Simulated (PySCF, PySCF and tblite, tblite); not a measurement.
# C₅H₈O₄: a path driven as rotation about a bond, and NMR exchange

Aim: the barrier and rate of rotation about a bond in C₅H₈O₄ (`COC(=O)/C=C(/O)OC`), and what it does to NMR lines.

Programs: PySCF 2.14.0 with density-fitted response routines of our own, and tblite 0.8.0. All values are computed, except where a source is named. Atoms count from 0 throughout.

## (1) The molecule as given

17 atoms, charge 0, multiplicity 1; geometry from: force field or distance geometry start.

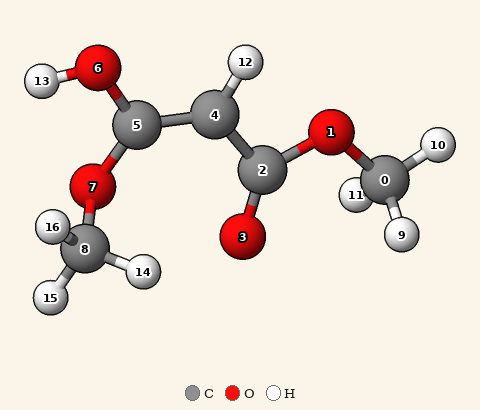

The starting geometry (carbon grey, oxygen red, hydrogen white), atoms numbered.

## (2) GFN2-xTB relaxation, start minimum

Job settings and geometry (Å):

```
{"job": {"xc": "GFN2-xTB", "basis": "xTB", "kind": "relax"}, "charge": 0, "multiplicity": 1}
C      3.170100    -0.428200     1.049400
O      2.242900     0.427700     0.344900
C      0.997300    -0.084600     0.272700
O      0.608200    -1.133400     0.728100
C      0.168400     0.897200    -0.460300
C     -1.063800     0.644800    -0.935500
O     -1.722700     1.623000    -1.644800
O     -1.660700    -0.576200    -0.841400
C     -2.588700    -0.606200     0.240200
H      2.835900    -0.567600     2.091500
H      4.137200     0.060500     1.053300
H      3.253400    -1.391500     0.540400
H      0.608400     1.875100    -0.619500
H     -2.458500     1.145300    -2.065100
H     -2.099600    -0.385000     1.194400
H     -3.029900    -1.604700     0.304500
H     -3.404900     0.116000     0.074500
```

Launch:

```
OMP_NUM_THREADS=1 python ens_run.py task.json out
```

One launch serves the whole session.

The program printed:

```text
step      E/eV     max force
  0    -844.30566    1.474
  1    -844.38323    0.606
  2    -844.40571    0.483
  3    -844.41263    0.309
  4    -844.41918    0.256
  5    -844.42501    0.185
  6    -844.42675    0.161
  7    -844.42809    0.123
  8    -844.42990    0.116
  9    -844.43092    0.118
 10    -844.43212    0.102
 11    -844.43339    0.104
 12    -844.43522    0.114
 13    -844.43718    0.123
 14    -844.43888    0.094
 15    -844.44018    0.086
 16    -844.44129    0.080
 17    -844.44226    0.093
 18    -844.44299    0.075
 19    -844.44350    0.059
 20    -844.44397    0.057
 21    -844.44458    0.074
 22    -844.44544    0.089
 23    -844.44651    0.083
 24    -844.44768    0.091
 25    -844.44901    0.096
 26    -844.45064    0.127
 27    -844.45265    0.144
 28    -844.45513    0.121
 29    -844.45806    0.119
 30    -844.46144    0.128
 31    -844.46521    0.151
 32    -844.46954    0.178
 33    -844.47555    0.221
 34    -844.46905    0.502
 35    -844.48837    0.322
 36    -844.49541    0.217
 37    -844.50505    0.227
 38    -844.50949    0.178
 39    -844.51490    0.158
 40    -844.51938    0.146
 41    -844.52365    0.186
 42    -844.52905    0.214
 43    -844.53638    0.297
 44    -844.54631    0.254
 45    -844.55430    0.256
 46    -844.56569    0.206
 47    -844.57222    0.287
 48    -844.58608    0.469
 49    -844.59786    0.183
 50    -844.60684    0.226
 51    -844.61055    0.199
 52    -844.61734    0.201
 53    -844.62486    0.141
 54    -844.62795    0.128
 55    -844.63035    0.095
 56    -844.63195    0.098
 57    -844.63398    0.113
 58    -844.63620    0.134
 59    -844.63809    0.104
 60    -844.63925    0.082
 61    -844.64007    0.069
 62    -844.64087    0.067
 63    -844.64161    0.073
 64    -844.64211    0.058
 65    -844.64243    0.043
 66    -844.64275    0.042
 67    -844.64324    0.065
 68    -844.64393    0.068
 69    -844.64481    0.084
 70    -844.64583    0.101
 71    -844.64696    0.109
 72    -844.64820    0.094
 73    -844.64958    0.093
 74    -844.65085    0.122
 75    -844.65211    0.122
 76    -844.65331    0.089
 77    -844.65428    0.087
 78    -844.65507    0.062
 79    -844.65561    0.059
 80    -844.65605    0.052
 81    -844.65634    0.041
 82    -844.65663    0.037
 83    -844.65693    0.041
 84    -844.65727    0.043
 85    -844.65758    0.048
 86    -844.65789    0.047
 87    -844.65821    0.046
 88    -844.65858    0.045
 89    -844.65893    0.047
 90    -844.65924    0.039
 91    -844.65953    0.043
 92    -844.65994    0.058
 93    -844.66060    0.075
 94    -844.66148    0.077
 95    -844.66238    0.069
 96    -844.66306    0.095
 97    -844.66344    0.107
 98    -844.66421    0.056
 99    -844.66474    0.048
100    -844.66591    0.056
101    -844.66631    0.061
102    -844.66687    0.051
103    -844.66739    0.062
104    -844.66834    0.088
105    -844.66596    0.286
106    -844.66959    0.062
107    -844.67019    0.082
108    -844.67000    0.200
109    -844.67174    0.067
110    -844.67236    0.062
111    -844.67171    0.317
112    -844.67422    0.062
113    -844.67483    0.064
114    -844.67556    0.205
115    -844.67631    0.050
116    -844.67671    0.037
117    -844.67737    0.038
118    -844.67753    0.036
119    -844.67776    0.032
120    -844.67792    0.028
121    -844.67808    0.032
122    -844.67823    0.033
123    -844.67841    0.029
124    -844.67861    0.031
125    -844.67879    0.034
126    -844.67894    0.032
127    -844.67905    0.033
128    -844.67912    0.020
129    -844.67917    0.016
130    -844.67921    0.014
131    -844.67926    0.020
132    -844.67930    0.018
133    -844.67932    0.009
134    -844.67933    0.008
135    -844.67934    0.009
136    -844.67935    0.014
137    -844.67937    0.018
138    -844.67940    0.017
139    -844.67943    0.014
140    -844.67946    0.014
141    -844.67950    0.015
142    -844.67953    0.017
143    -844.67957    0.017
144    -844.67960    0.012
145    -844.67962    0.009
146    -844.67963    0.007
147    -844.67964    0.008
148    -844.67965    0.007
149    -844.67966    0.006
150    -844.67966    0.006
151    -844.67967    0.004
152    -844.67967    0.006
153    -844.67968    0.007
154    -844.67968    0.009
155    -844.67969    0.009
156    -844.67970    0.009
157    -844.67972    0.011
158    -844.67975    0.014
159    -844.67977    0.014
160    -844.67980    0.014
161    -844.67983    0.011
162    -844.67985    0.010
163    -844.67988    0.011
164    -844.67991    0.010
165    -844.67993    0.012
166    -844.67996    0.011
167    -844.67998    0.008
168    -844.67999    0.007
169    -844.68000    0.007
170    -844.68001    0.007
171    -844.68002    0.006
172    -844.68003    0.006
173    -844.68003    0.007
174    -844.68004    0.004
175    -844.68004    0.005
176    -844.68005    0.006
177    -844.68006    0.007
178    -844.68007    0.011
179    -844.68009    0.013
180    -844.68013    0.014
181    -844.68016    0.014
182    -844.68020    0.014
183    -844.68024    0.016
184    -844.68028    0.021
185    -844.68034    0.021
186    -844.68041    0.027
187    -844.68050    0.033
188    -844.68058    0.027
189    -844.68062    0.018
190    -844.68062    0.031
191    -844.68067    0.007
192    -844.68068    0.007
193    -844.68069    0.007
194    -844.68070    0.007
195    -844.68071    0.005
196    -844.68071    0.005
197    -844.68072    0.004
198    -844.68072    0.004
199    -844.68072    0.005
200    -844.68073    0.003
201    -844.68073    0.003
```

Hardware: 1 thread of Intel Xeon 6975P-C, shared host.

Gain 0.375 eV; displacement 0.71 Å root mean square.

## (3) Relaxed scan, rotation

Job settings and geometry (Å):

```
{"job": {"xc": "GFN2-xTB", "basis": "xTB", "coordinate": [["t", [1, 2, 4, 5], 0.25], ["t", [1, 2, 4, 12], 0.25], ["t", [3, 2, 4, 5], 0.25], ["t", [3, 2, 4, 12], 0.25]], "kind": "drive"}, "charge": 0, "multiplicity": 1}
C      2.880037    -0.335122     1.286364
O      2.012049     0.464185     0.502381
C      0.847999    -0.116839     0.135505
O      0.568639    -1.250967     0.463217
C      0.101725     0.787095    -0.716592
C     -1.178003     0.750059    -1.147231
O     -1.541048     1.631351    -2.096936
O     -2.230335     0.008986    -0.780956
C     -2.232468    -0.725819     0.431592
H      2.424889    -0.558710     2.254300
H      3.789656     0.245037     1.419144
H      3.095245    -1.277119     0.776864
H      0.692110     1.591784    -1.126128
H     -2.484628     1.520769    -2.283571
H     -1.483224    -1.517386     0.423201
H     -3.233739    -1.144447     0.510446
H     -2.035901    -0.060828     1.275849
```

The program printed:

```text
point  coordinate     E/eV
  0    -59.500     -844.66014
  1    -44.700     -844.60838
  2    -29.700     -844.53943
  3    -14.600     -844.47725
  4      0.800     -844.44763
  5     16.200     -844.46345
  6     31.200     -844.49778
  7     46.100     -844.52831
  8     60.800     -844.53894
  9     75.600     -844.52416
 10     90.400     -844.48750
 11    105.900     -844.50158
```

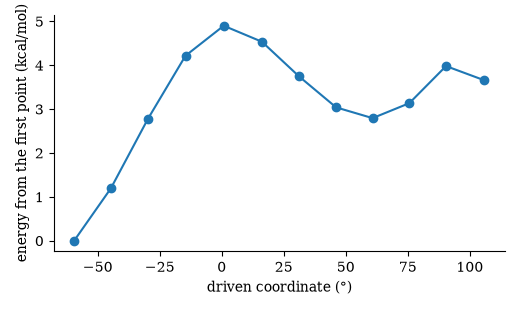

Energy along the scan.

## (4) Nudged elastic band, leg 1

The job, as its differences from that of step 3:

```diff
@@ -1,2 +1,2 @@
-{"job": {"xc": "GFN2-xTB", "basis": "xTB", "coordinate": [["t", [1, 2, 4, 5], 0.25], ["t", [1, 2, 4, 12], 0.25], ["t", [3, 2, 4, 5], 0.25], ["t", [3, 2, 4, 12], 0.25]], "kind": "drive"}, "charge": 0, "multiplicity": 1}
+{"job": {"xc": "GFN2-xTB", "basis": "xTB", "kind": "neb"}, "charge": 0, "multiplicity": 1}
 C      2.880037    -0.335122     1.286364
```

The program printed:

```text
image   E - E0 / eV
  0       0.0000
  1       0.0310
  2       0.1247
  3       0.2317
  4       0.1850
  5       0.1445
  6       0.1310
```

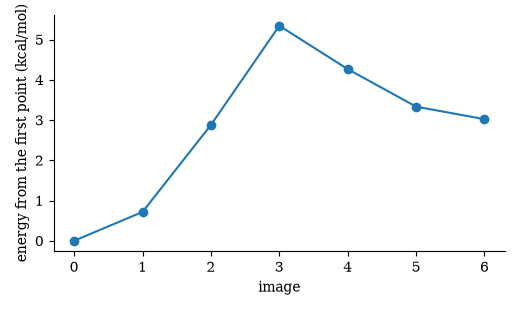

Energy along the band.

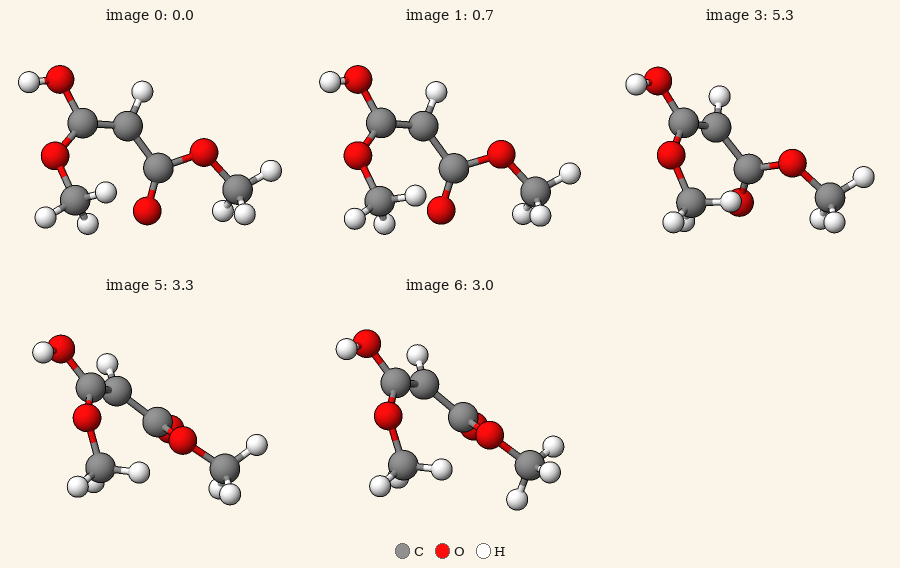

Images along the band, with energies in kcal/mol.

## (5) Saddle search, leg 1

Job settings and geometry (Å):

```
{"job": {"xc": "GFN2-xTB", "basis": "xTB", "kind": "saddle"}, "charge": 0, "multiplicity": 1}
C      2.345168    -0.286752     1.506002
O      1.453418     0.384466     0.625084
C      0.955981    -0.305013    -0.414295
O      1.193487    -1.466014    -0.621757
C      0.151551     0.587475    -1.284585
C     -1.155226     0.847091    -1.244342
O     -1.695812     1.722060    -2.117898
O     -2.111886     0.354143    -0.421161
C     -1.776883    -0.650959     0.510367
H      1.827341    -0.518516     2.438584
H      3.176437     0.388592     1.702426
H      2.700869    -1.209956     1.044914
H      0.721517     1.098884    -2.043758
H     -2.645375     1.778229    -1.944770
H     -1.332278    -1.516202     0.014820
H     -2.716850    -0.937903     0.979369
H     -1.091458    -0.269624     1.271000
```

The program printed:

```text
step      E/eV     max force
  0    -844.44906   0.0283
  1    -844.44944   0.0697
  2    -844.44927   0.0177
  3    -844.44911   0.0769
  4    -844.44927   0.0249
  5    -844.44935   0.0107
  6    -844.44948   0.0166
  7    -844.44986   0.0190
  8    -844.45018   0.0287
  9    -844.45042   0.0278
 10    -844.45043   0.0727
 11    -844.45054   0.0075
 12    -844.45065   0.0136
 13    -844.45075   0.0185
 14    -844.45088   0.0193
 15    -844.45100   0.0193
 16    -844.45116   0.0115
 17    -844.45132   0.0294
 18    -844.45124   0.0050
 19    -844.45135   0.0096
 20    -844.45147   0.0118
 21    -844.45159   0.0073
 22    -844.45175   0.0181
 23    -844.45192   0.0224
 24    -844.45209   0.0231
 25    -844.45227   0.0231
 26    -844.45247   0.0137
 27    -844.45268   0.0346
 28    -844.45258   0.0059
 29    -844.45272   0.0114
 30    -844.45285   0.0141
 31    -844.45299   0.0084
 32    -844.45316   0.0214
 33    -844.45332   0.0266
 34    -844.45348   0.0271
 35    -844.45363   0.0272
 36    -844.45378   0.0162
 37    -844.45385   0.0403
 38    -844.45385   0.0066
 39    -844.45391   0.0133
 40    -844.45397   0.0164
 41    -844.45402   0.0097
 42    -844.45404   0.0104
 43    -844.45405   0.0041
 44    -844.45405   0.0024
lowest wavenumbers (cm-1): -86.4 57.3 68.7 110.5 142.2 208.0
```

Point group C1; 1 imaginary mode, 86i cm⁻¹, carried by O3, O1, O7. Steps downhill from it reached both ends.

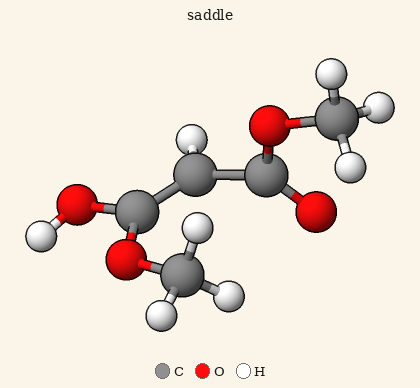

The saddle point.

## (6) Nudged elastic band, leg 2

Job settings and geometry (Å):

```
{"job": {"xc": "GFN2-xTB", "basis": "xTB", "kind": "neb"}, "charge": 0, "multiplicity": 1}
C      2.039182    -0.418579     1.642742
O      1.040519     0.141301     0.804772
C      1.177437    -0.119263    -0.519651
O      2.097473    -0.771963    -0.950878
C      0.175680     0.533147    -1.350404
C     -1.107536     0.863189    -1.114087
O     -1.742933     1.640068    -2.010656
O     -1.959425     0.490680    -0.142757
C     -1.671141    -0.600214     0.706780
H      1.867558    -0.011794     2.636418
H      3.032511    -0.145146     1.281728
H      1.960250    -1.508280     1.655655
H      0.553120     0.835734    -2.315371
H     -2.671658     1.724151    -1.751289
H     -1.169577    -1.399092     0.156070
H     -2.636009    -0.948907     1.074087
H     -1.045040    -0.287245     1.543092
```

The program printed:

```text
image   E - E0 / eV
  0       0.0000
  1       0.0112
  2       0.0414
  3       0.0575
  4       0.0385
  5       0.0091
  6       0.0000
```

Hardware: 1 thread of Intel Xeon 6975P-C, shared host.

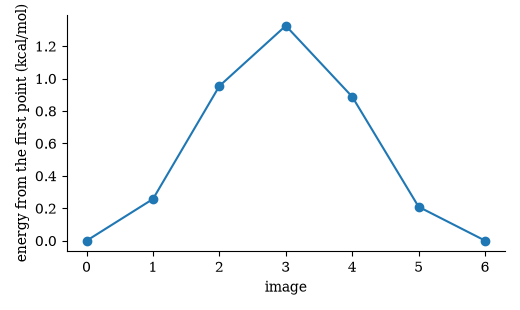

Energy along the band.

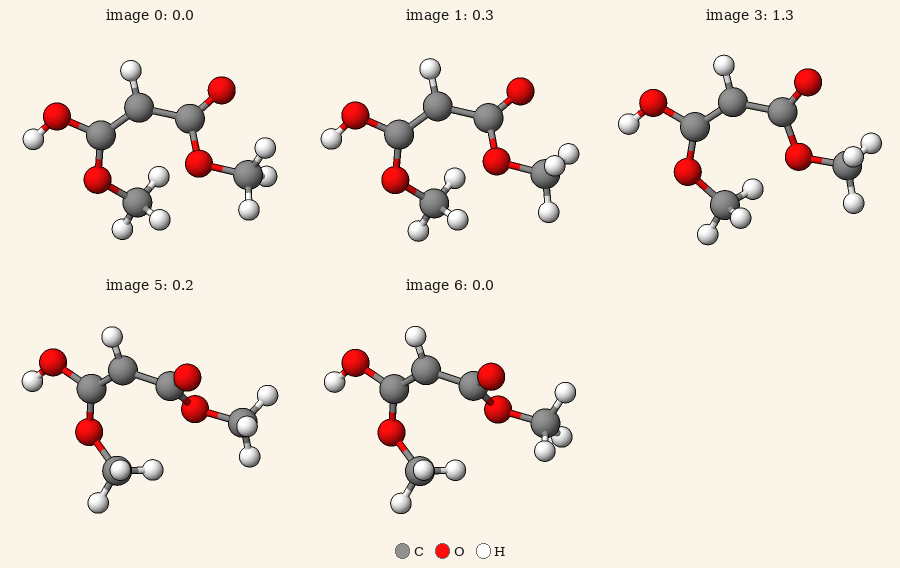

Images along the band, with energies in kcal/mol.

## (7) Saddle search, leg 2

Job settings and geometry (Å):

```
{"job": {"xc": "GFN2-xTB", "basis": "xTB", "kind": "saddle"}, "charge": 0, "multiplicity": 1}
C      2.073678    -0.759989     1.464668
O      0.975291    -0.350694     0.665350
C      1.298001     0.110458    -0.567024
O      2.448702     0.162854    -0.937607
C      0.200242     0.548361    -1.408866
C     -1.133677     0.712770    -1.284161
O     -1.765311     1.263539    -2.339473
O     -2.041196     0.456514    -0.328517
C     -1.769056    -0.296896     0.836101
H      1.661840    -1.009084     2.439773
H      2.804546     0.046777     1.547707
H      2.564575    -1.630052     1.023178
H      0.565854     0.877062    -2.372454
H     -2.710503     1.331065    -2.140849
H     -1.278306    -1.237365     0.588456
H     -2.745526    -0.489863     1.279429
H     -1.149155     0.264543     1.534289
```

The program printed:

```text
step      E/eV     max force
  0    -844.49223   0.0319
  1    -844.49501   0.1059
  2    -844.49411   0.0241
  3    -844.49538   0.0751
  4    -844.49505   0.0220
  5    -844.49601   0.0205
  6    -844.49626   0.0262
  7    -844.49572   0.0386
  8    -844.49534   0.0646
  9    -844.49541   0.0341
 10    -844.49539   0.0266
 11    -844.49542   0.0099
 12    -844.49542   0.0022
lowest wavenumbers (cm-1): -44.7 77.7 93.0 131.7 139.2 222.3
```

Hardware: 1 thread of Intel Xeon 6975P-C, shared host.

Point group Cs; 1 imaginary mode, 45i cm⁻¹, carried by O3, C8, O1, C0. Steps downhill from it reached both ends.

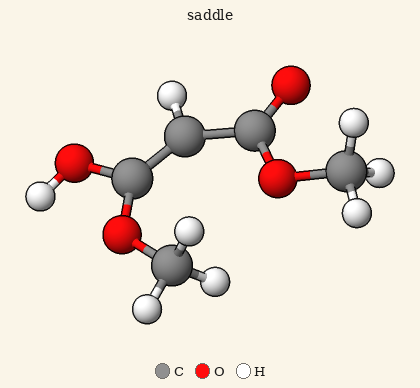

The saddle point.

## (8) Shieldings, start: PBE0/pcSseg-1

Job settings and geometry (Å):

```
{"job": {"kind": "nmr", "xc": "PBE0", "basis": "pcSseg-1", "pop": false}, "charge": 0, "multiplicity": 1}
C      2.880037    -0.335122     1.286364
O      2.012049     0.464185     0.502381
C      0.847999    -0.116839     0.135505
O      0.568639    -1.250967     0.463217
C      0.101725     0.787095    -0.716592
C     -1.178003     0.750059    -1.147231
O     -1.541048     1.631351    -2.096936
O     -2.230335     0.008986    -0.780956
C     -2.232468    -0.725819     0.431592
H      2.424889    -0.558710     2.254300
H      3.789656     0.245037     1.419144
H      3.095245    -1.277119     0.776864
H      0.692110     1.591784    -1.126128
H     -2.484628     1.520769    -2.283571
H     -1.483224    -1.517386     0.423201
H     -3.233739    -1.144447     0.510446
H     -2.035901    -0.060828     1.275849
```

The program printed:

```text
coarse grid: 14736 points
cycle   1  E = -495.3169190440  dE =  1.645e+00  |g| = 1.096e+00  |ddm| = 3.704e+00
cycle   2  E = -494.9504622597  dE =  3.665e-01  |g| = 1.785e+00  |ddm| = 2.042e+00
cycle   3  E = -495.5165433043  dE = -5.661e-01  |g| = 3.126e-01  |ddm| = 1.503e+00
cycle   4  E = -495.5338158889  dE = -1.727e-02  |g| = 9.937e-02  |ddm| = 2.783e-01
cycle   5  E = -495.5353811558  dE = -1.565e-03  |g| = 2.888e-02  |ddm| = 7.126e-02
cycle   6  E = -495.5355482822  dE = -1.671e-04  |g| = 6.734e-03  |ddm| = 2.683e-02
cycle   7  E = -495.5355562637  dE = -7.982e-06  |g| = 2.222e-03  |ddm| = 5.631e-03
final grid: 143848 points
cycle   8  E = -495.6293191739  dE = -2.422e-05  |g| = 1.585e-02  |ddm| = 2.765e-02
cycle   9  E = -495.6292557475  dE =  6.343e-05  |g| = 2.468e-02  |ddm| = 2.426e-02
cycle  10  E = -495.6293617230  dE = -1.060e-04  |g| = 2.574e-03  |ddm| = 1.630e-02
cycle  11  E = -495.6293629960  dE = -1.273e-06  |g| = 4.740e-04  |ddm| = 1.955e-03
cycle  12  E = -495.6293630315  dE = -3.545e-08  |g| = 1.779e-04  |ddm| = 4.133e-04
cycle  13  E = -495.6293630378  dE = -6.317e-09  |g| = 3.546e-05  |ddm| = 1.432e-04
cycle  14  E = -495.6293630380  dE = -2.265e-10  |g| = 1.684e-05  |ddm| = 3.972e-05
converged SCF energy = -495.6293630380

GIAO shielding tensors (ppm)
atom      isotropic    diamagn.    paramagn.     s11        s22        s33       span
  0 C      133.734     242.524    -108.790    104.617    119.282    177.301     72.684
  1 O      149.663     400.590    -250.927    -24.332    213.930    259.391    283.722
  2 C       13.321     251.461    -238.140    -79.734     44.053     75.643    155.376
  3 O      -79.130     406.114    -485.244   -349.809   -180.813    293.232    643.040
  4 C      112.641     256.428    -143.787     56.563    135.862    145.500     88.937
  5 C       12.518     249.097    -236.579    -77.250     35.266     79.538    156.788
  6 O      181.594     388.005    -206.411    125.415    164.208    255.160    129.746
  7 O      192.989     397.141    -204.152     60.751    234.581    283.635    222.884
  8 C      125.516     248.703    -123.187     97.046    101.128    178.373     81.327
  9 H       27.983      28.767      -0.784     24.021     26.037     33.890      9.870
 10 H       28.070      27.148       0.922     24.289     26.423     33.498      9.209
 11 H       27.683      28.235      -0.551     24.061     25.643     33.347      9.286
 12 H       26.876      32.289      -5.413     22.028     27.238     31.363      9.334
 13 H       27.354      30.546      -3.191     21.076     25.465     35.522     14.446
 14 H       25.312      31.465      -6.153     19.632     26.315     29.988     10.356
 15 H       27.725      28.904      -1.179     23.700     26.174     33.303      9.603
 16 H       28.074      31.701      -3.626     25.317     26.185     32.721      7.404
```

Wall time 22 s (1 thread of Intel Xeon 6975P-C, shared host); peak memory 0.86 GiB.

In short: HOMO -6.76 eV, LUMO -0.39 eV; dipole 1.82 D.

(Continued in part 2 of 2.)
